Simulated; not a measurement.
System: the seaborgium ion Sg⁺, configuration [Rn] 5f14 6d3 7s2. It is put inside a hard spherical wall of varying radius. All numbers are computed, not measured: scalar-relativistic Kohn-Sham, PBE, spin-unpolarised, spherical densities, point nucleus (the in-house radial solver). Wanted, and plotted below: the pressure on the wall (left axis) and the energy above the free species (right axis).

The pressure grows from 0.00091 GPa at 10 bohr through 320 GPa at 3.5 bohr to 29000 GPa at 2 bohr, and the energy above the free species from 0.000602 eV through 27.0 eV to 538.7 eV. The pressure is −dE/dV with V = 4πR³/3.

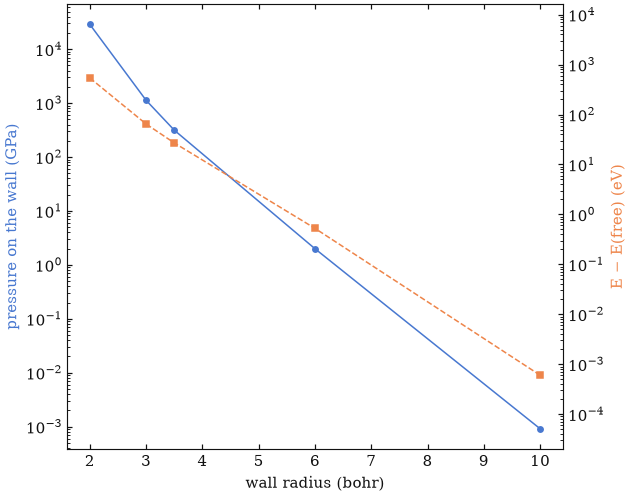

Time and hardware: 9 timed runs behind this needed 0.22 to 0.25 s of wall time each (median 0.24 s), on one thread (processor not recorded).
